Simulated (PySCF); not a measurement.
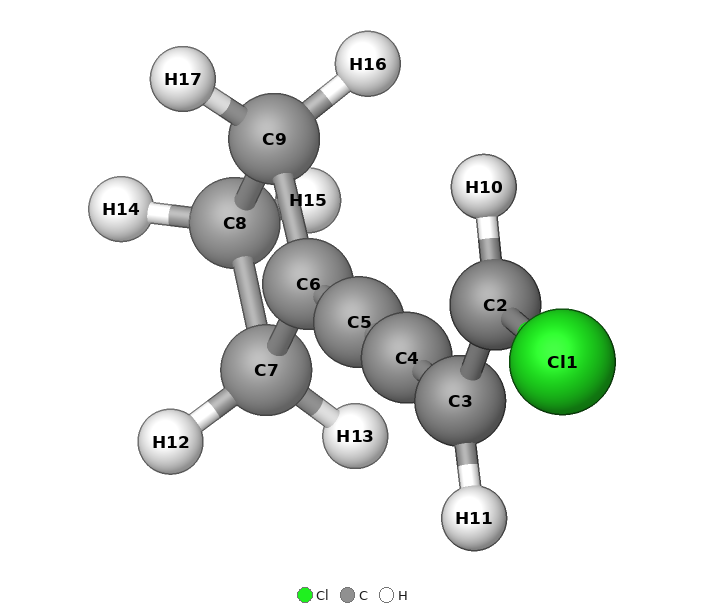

State: neutral, doublet. The geometry was computed by an optimisation with GFN2-xTB. No frequency run is at hand to confirm it as a minimum. Computed with UKS B3LYP, pcH-1 on C Cl H, non-relativistic (PySCF 2.14.0). Fermi-contact and spin-dipolar terms alone, no spin-orbit part.

> Which nucleus has the largest dipolar (anisotropic) hyperfine coupling?

13C at C6: principal values −48.1, −46.1, 94.2 MHz.

List the isotropic and dipolar parts for the nuclei with the largest dipolar parts, one of each equivalent set. Atoms whose distances differ by more than 0.02 Å in this geometry are listed apart.

```json
{"atom": "C6", "isotope": "13C", "a_iso (MHz)": "56.4", "dipolar part (MHz)": "−48.1, −46.1, 94.2"}
{"atom": "C2", "isotope": "13C", "a_iso (MHz)": "46.6", "dipolar part (MHz)": "−34.8, −33.5, 68.2"}
{"atom": "C4", "isotope": "13C", "a_iso (MHz)": "42.0", "dipolar part (MHz)": "−37.5, −25.8, 63.3"}
{"atom": "C3", "isotope": "13C", "a_iso (MHz)": "−36.5", "dipolar part (MHz)": "−24.8, 10.5, 14.2"}
{"atom": "Cl1", "isotope": "35Cl", "a_iso (MHz)": "2.7", "dipolar part (MHz)": "−14.2, −9.1, 23.3"}
{"atom": "C5", "isotope": "13C", "a_iso (MHz)": "−53.3", "dipolar part (MHz)": "−22.1, 0.9, 21.2"}
{"atom": "H10", "isotope": "1H", "a_iso (MHz)": "−27.7", "dipolar part (MHz)": "−13.5, −1.7, 15.2"}
{"atom": "H11", "isotope": "1H", "a_iso (MHz)": "14.3", "dipolar part (MHz)": "−3.5, −2.4, 5.9"}
```

Timing: the PySCF run behind this (17 atoms in its input) took 2.2 min (wall time) on one thread of Arm Neoverse V1, with a peak memory of 1.1 GiB. The host was shared with other jobs, which can slow a run.
